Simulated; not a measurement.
# Bands of puckered GeS 3 layers along high-symmetry lines in an electric field

Puckered GeS 3 layers; a = 4.289 Å and b = 3.702 Å in the plane. Calculated with the PBE functional (a plane-wave cutoff of 420 eV and 10 × 12 × 1 k-points). The field stands at right angles to the layer. Each panel has its zero at its own valence-band top.

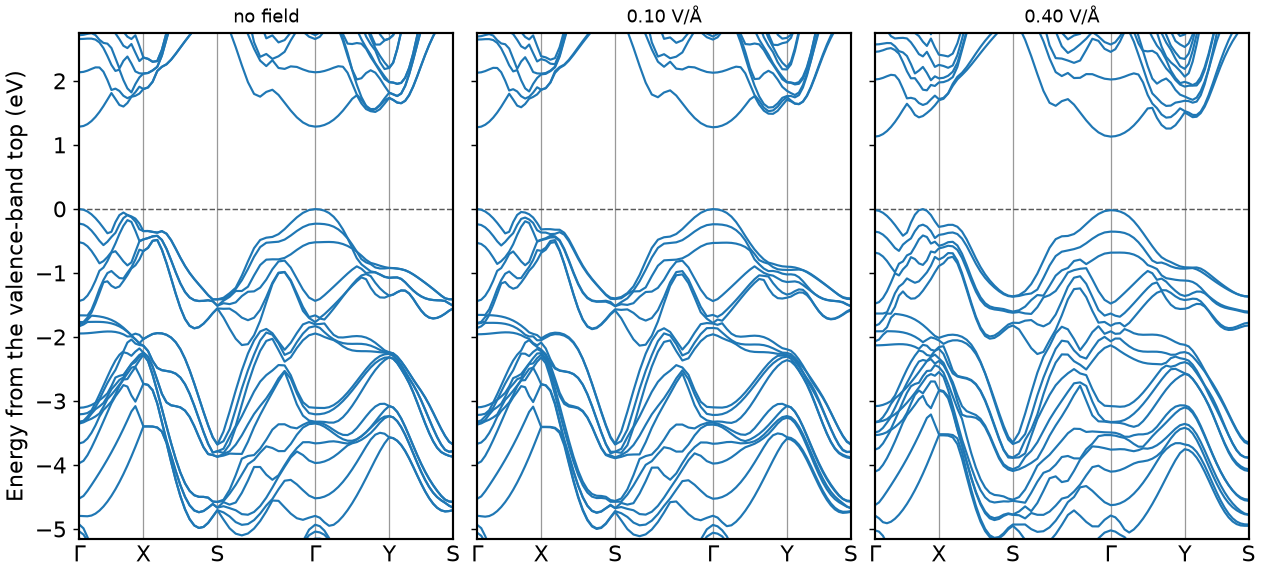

| field | gap on the path (eV) | smallest vertical gap (eV) | valence top | conduction bottom |
| --- | --- | --- | --- | --- |
| no field | 1.29 | 1.29 | Γ | Γ |
| 0.10 V/Å | 1.28 | 1.28 | Γ | Γ |
| 0.40 V/Å | 1.13 | 1.15 | between X and Γ (about 25 % of the way from X) | Γ |

The gap on this path is largest with no field, 1.29 eV, and smallest with 0.40 V/Å, 1.13 eV. Gaps from PBE tend to fall short of measured ones, often by a third or more. The run leaves out spin–orbit coupling, which splits some of these bands by up to a few tenths of an eV.

Wall times of the underlying runs (PBE-D3(BJ), GeS, 12 atoms, k-mesh 10×12×1, cutoff 420 eV), all on 4 threads of Intel Xeon at 2.50GHz (Skylake/Cascade Lake), shared host:

| run | runs | wall time |
| --- | --- | --- |
| SCF, bands and DOS | 1 | 2.4 min |
| SCF and bands | 2 | 2.5 to 2.6 min each |
